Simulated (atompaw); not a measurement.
Lu: pseudopotential generation

Lutetium (Lu, Z = 71), core [Xe], reference valence 4f14 5d1 6s2 6p0, valence charge 17. Computed at this level: PAW (atompaw) potential, PBE, scalar-relativistic, made with atompaw 4.2.0.5.

**Log**
```
 Completed calculations for Lu (AE)

 Exchange-correlation type: GGA, Perdew-Burke-Ernzerhof

 Radial integration grid is logarithmic
 r0 =   9.6007809E-05 h =   6.8165544E-03   n =      2001 rmax =   8.0000000E+01

 Scalar relativistic calculation

 AEatom converged in  32 iterations
   nz     =  71.00
   delta  =       2.024855501027E-14

 All Electron Orbital energies:
  n  l      occupancy      energy
  1  0      2.0000000E+00 -4.6485366E+03
  2  0      2.0000000E+00 -7.9128446E+02
  3  0      2.0000000E+00 -1.7932360E+02
  4  0      2.0000000E+00 -3.5698852E+01
  5  0      2.0000000E+00 -4.4877726E+00
  6  0      2.0000000E+00 -3.4245768E-01
  2  1      6.0000000E+00 -6.9605470E+02
  3  1      6.0000000E+00 -1.5075155E+02
  4  1      6.0000000E+00 -2.6325643E+01
  5  1      6.0000000E+00 -2.3270895E+00
  6  1      0.0000000E+00 -9.8833967E-02
  3  2      1.0000000E+01 -1.1647558E+02
  4  2      1.0000000E+01 -1.4105496E+01
  5  2      1.0000000E+00 -1.2859065E-01
  4  3      1.4000000E+01 -7.0734468E-01

 Total energy
   Total                    :   -29126.68893053192733

 ---
 Completed calculations for Lu (SC)

 Exchange-correlation type: GGA, Perdew-Burke-Ernzerhof

 Radial integration grid is logarithmic
 r0 =   9.6007809E-05 h =   6.8165544E-03   n =      2001 rmax =   8.0000000E+01

 Scalar relativistic calculation

 SCatom converged in   4 iterations
   nz     =  71.00
   delta  =       5.914655731382E-16

 Valence Electron Orbital energies:
  n  l      occupancy      energy
   6  0      2.0000000E+00 -3.4245768E-01
   6  1      0.0000000E+00 -9.8833967E-02
   5  2      1.0000000E+00 -1.2859065E-01
   4  3      1.4000000E+01 -7.0734467E-01

 Total energy
   Total                    :   -29126.68893053887950
   Valence                  :     -832.43989201645616

 PAW parameters:
       lmax =            3
         rc =    3.0138951107168253
        irc =         1520
   rc_shape =    2.9129007975864289
    rc_vloc =    2.9129007975864289
    rc_core =    1.6542542917838290
   Vloc: VPS match (norm-conservation) with l= 4;e=   5.0000E-01
   Projector type: improved polynomial pseudization + Vanderbilt ortho.
   Sinc^2 compensation charge shape zeroed at   2.9129E+00

 Number of basis functions     8
 No.   n  nodes  l      Energy         Cp coeff         Occ
  1    6    5    0   -0.3424577E+00  0.2478733E+03  0.2000000E+01
  2  999    6    0    0.2500000E+00  0.3185361E+02  0.0000000E+00
  3    6    4    1   -0.9883397E-01  0.1157126E+03  0.0000000E+00
  4  999    5    1    0.1700000E+01  0.1581647E+01  0.0000000E+00
  5    5    2    2   -0.1285906E+00 -0.1378755E+02  0.1000000E+01
  6  999    3    2    0.9370000E+01  0.1058534E+00  0.0000000E+00
  7    4    0    3   -0.7073447E+00  0.5434916E+02  0.1400000E+02
  8  999    1    3   -0.2500000E+00  0.6051574E+03  0.0000000E+00

 Eigenvalues of overlap operator (in the basis of projectors):
    1        2.66517014E-01
    2        2.98765797E-01
    3        3.47922135E-01
    4        2.48150790E+02
    5        3.02740907E+02
    6        6.19563837E+02
    7        8.31121403E+02
    8        4.42500880E+03

 Orbital leakage outside PAW augmentation regions
   orb  is_core?  %out_of_sphere
   1 0    T           0.00
   2 0    T           0.00
   3 0    T          -0.00
   4 0    T           0.00
   5 0    T           0.07
   6 0    F          65.34
   2 1    T          -0.00
   3 1    T           0.00
   4 1    T           0.00
   5 1    T           0.78
   6 1    F          90.61
   3 2    T          -0.00
   4 2    T           0.00
   5 2    F          38.25
   4 3    F           0.18

 Summary of PAW energies
   Total valence energy     :   -832.43989150421248
   Smooth energy            :      5.33326085652074
   One center               :   -837.77315236073321
   Smooth kinetic           :     26.01426981560045
   Vloc energy              :     -6.67639939942458
   Smooth exch-corr         :    -14.91714747299800
   One-center xc            :   -585.36161716254298
```

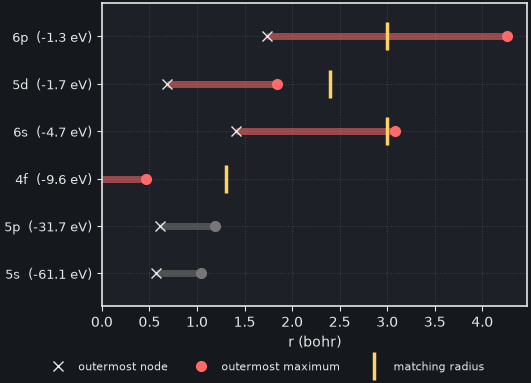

**Figure 1.** Outer shells of the all-electron reference atom: each bar runs from the outermost node (or the nucleus) to the outermost maximum of u(r); the tick is the radius chosen for the pseudo-wave. Shells without a tick have no pseudo-wave of their own. Levels, nodes and maxima are from ld1.x, scalar-relativistic.

- Radii against the shells: 4f: 1.30 bohr, outside the maximum; 6s: 3.00 bohr, between node and maximum; 5d: 2.40 bohr, outside the maximum; 6p: 3.00 bohr, between node and maximum.

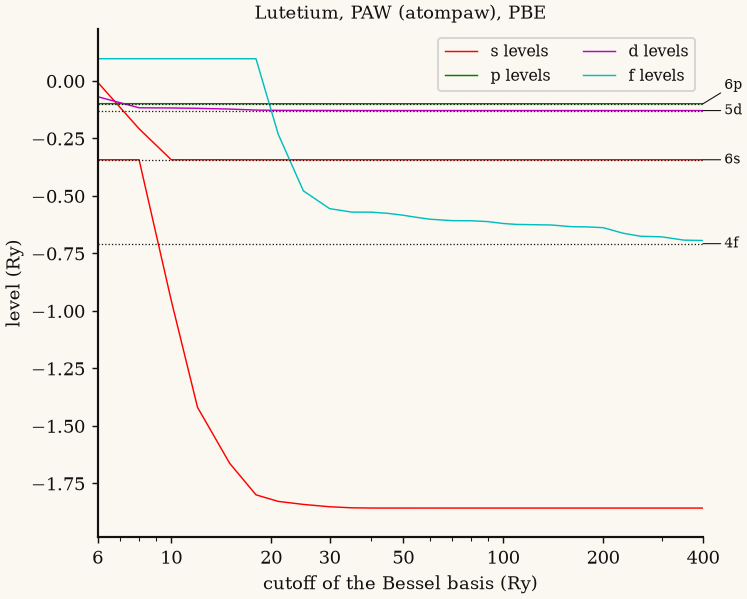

**Figure 2.** The pseudo-atom Hamiltonian at the reference potential is diagonalised in spherical Bessel functions (20 bohr box) up to the cutoff. Curves: the lowest levels of each channel that holds a bound state. Dotted lines: the all-electron valence levels.

- Ghost states: ghost state below the valence levels: s at -25.3 eV. A ghost is a state of the pseudo-atom that lies below a valence level of its channel, or is bound in a channel without one, and matches no all-electron valence level; bound levels above the valence ones can be real empty states. Not every valence level is met: 4f ends 0.014 Ry too high at the highest cutoff, where a miss can come from the basis as well as from the potential. In Ry: s -1.86.
- Onset of the ghost: the lowest s curve lies clearly below the lowest valence level of its channel from about 10 Ry on and ends at -1.86 Ry.
- All-electron valence levels: 6s: -0.34 Ry; 6p: -0.10 Ry; 5d: -0.13 Ry; 4f: -0.71 Ry.

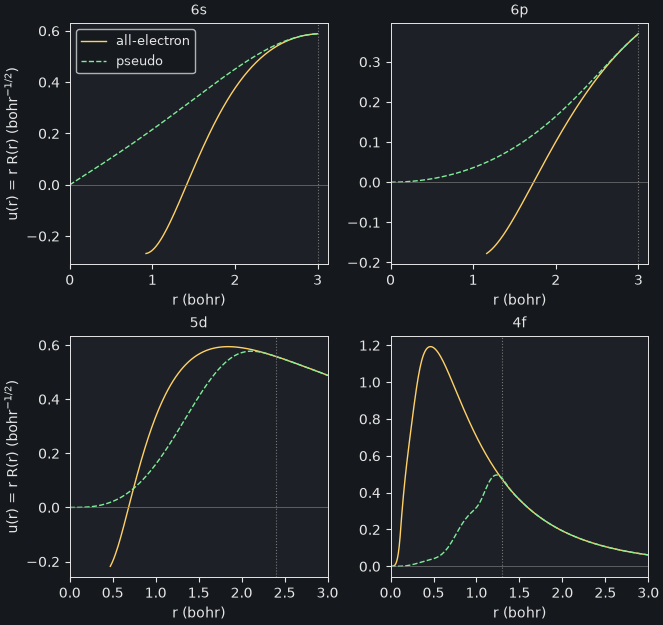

**Figure 3.** Pseudo-waves (dashed) against the all-electron radial functions (solid). Dotted lines mark the matching radii. The innermost oscillations of some all-electron curves aren't drawn. Pseudo-waves: 6s has no node; 6p has no node; 5d has no node; 4f has no node.

**Input**
```
Lu 71
GGA-PBE scalarrelativistic loggrid 2001 logderivrange -3 5 201
6 6 5 4 0 0
6 1 0
5 2 1
0 0 0
c
c
c
c
c
v
c
c
c
c
v
c
c
v
v
3
3.00 2.90 2.90 1.65
y
0.25
n
y
1.7
n
y
9.37
n
y
-0.25
n
custom polynom2 7 10 vanderbiltortho sinc
4 0.5 vpsmatchnc
3.00
3.00
3.00
3.00
2.40
2.40
1.30
1.30
```

The lines that ask for output files, and the closing END, are left off the end of the input.

Command:
```bash
atompaw < Lu.input > Lu.log
```

**Key numbers**

- outcome: generated, with a ghost state; the Bessel test doesn't meet the 4f level
- ghost test: ghost state below the valence levels: s at -25.3 eV (spherical-Bessel basis up to 400 Ry, 20 bohr box)
- lowest eigenvalue of the overlap operator S in a Bessel basis (separate test): 0.5 (s channel)
- overlap eigenvalues printed by atompaw (projector basis): 0.267, 0.299, 0.348, 248, 303, 620, 831, 4.43e+03
- share of each valence orbital outside the PAW sphere: 6s 65 %, 6p 91 %, 5d 38 %, 4f 0 %
- clearest signs, in the scattering phases, of states that the all-electron atom lacks: p near 0.7 Ry
- range over which the phases arctan(r u′/u) at the test radius agree within 0.05 rad (a looser test near the poles than one of phase shifts): p: between about -1.9 and 0.4 Ry; d: up to about 1.5 Ry; f: up to about 4.2 Ry; s: not judged, the stored energies step over a narrow level
- valence energy, all-electron and PAW: −832.4399 and −832.4399 Ry
- hardware: 1 CPU thread, shared host
- wall time: 12 s

**Remarks**

The potential has a bound ghost state, so it can't be used as it stands. In the spherical-Bessel test 4f stands at −0.694 Ry at the top cutoff of 400 Ry against −0.707 Ry all-electron. No cutoff can be given.
